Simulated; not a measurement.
## Electronic structure of FH5Si2 (SMILES [SiH2]([SiH3])F) in real space

```xyz
8

Si   -1.1546    0.1805    0.0166
Si    1.1862   -0.1487    0.0125
F    -1.8332   -0.9288   -0.9482
H    -1.5199    1.5143   -0.5051
H    -1.7278    0.0123    1.3684
H     1.5141   -1.5021    0.5203
H     1.8123    0.8668    0.8961
H     1.7229    0.0058   -1.3606
```

Method: Hartree-Fock, Gaussian basis def2-SVP.

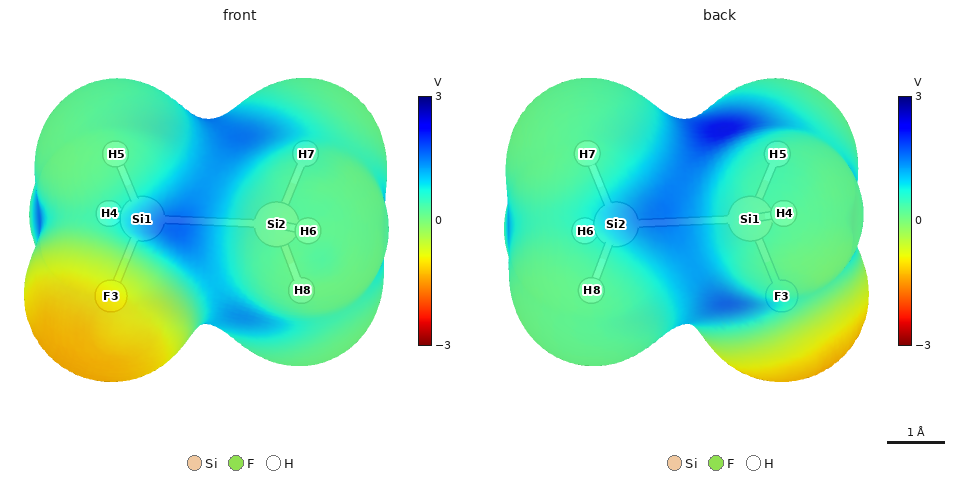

Figure 1. The molecular electrostatic potential painted on the density surface at 0.002 e/bohr³, seen from the front and from behind; the colour scale runs from red (negative) to blue (positive).

### Describe the electrostatic potential map.

The most negative region (about −1.3 V) lies over F3, the most positive (about +2.2 V) over Si1.

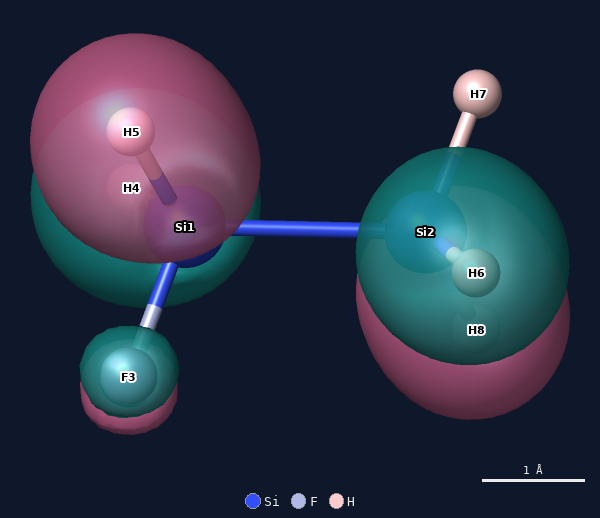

Figure 2. The HOMO−1 at ±0.1 Å⁻³ᐟ² (teal and pink are the two phases), seen at a tilt.

### What is the character of this orbital?

Its weight (Hirshfeld) is mainly on Si1 (about 20 %), Si2 (about 20 %), H4 (about 15 %), H5 (about 15 %), H8 (about 10 %) and H6 (about 10 %). Its energy is −13.11 eV.

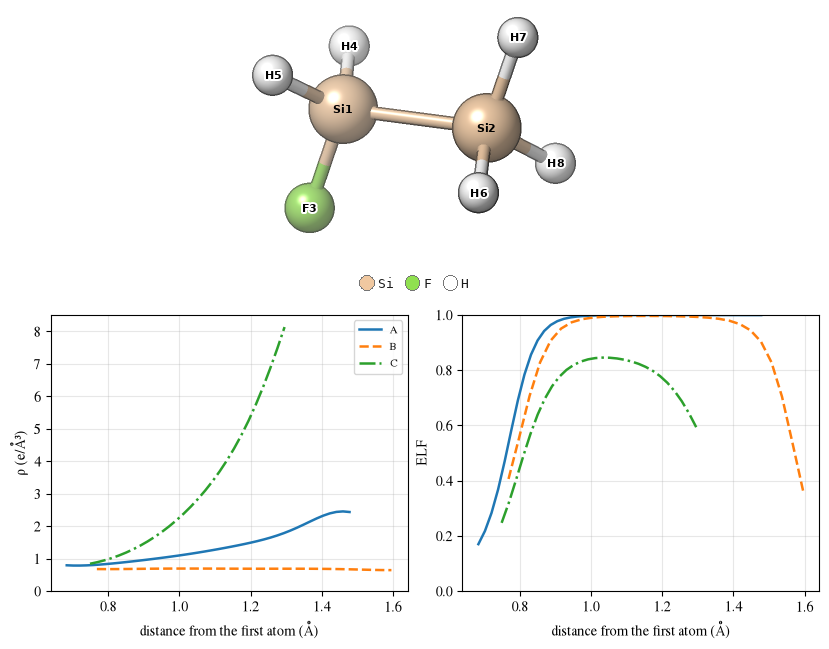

Figure 3. Total electron density and ELF along straight lines between neighbouring atoms. The curves leave out the atomic cores. The structure is drawn too.

### Which curve belongs to which contact (Si–F, Si–H and Si–Si)? The first atom named is at distance zero.

Curve A: Si–H (1.48 Å): ρ at the midpoint is about 0.79 e/Å³; the ELF climbs to about 1 towards the hydrogen, as it does in any bond to H. Curve B: Si–Si (2.36 Å): ρ is about 0.69 e/Å³ halfway; the ELF peaks at about 1 between the atoms; localised, covalent bonding. Curve C: Si–F (1.62 Å): ρ at the midpoint is about 1 e/Å³; the ELF peaks at about 0.85 in the valence shell of F, 0.6 Å from its nucleus, and is about 0.50 at the midpoint.

Run time: the run behind this (8 atoms in its input) needed 3.6 s (wall time) on 4 threads of Intel Xeon 6975P-C (Granite Rapids), with a peak memory of 0.14 GiB. The command was `dft run input.yaml --threads 4 --pin off --max-ram 10240MiB --backend cpu --events-out ev --progress --plain --runs-dir out`. The host was shared, and the program was a development build.
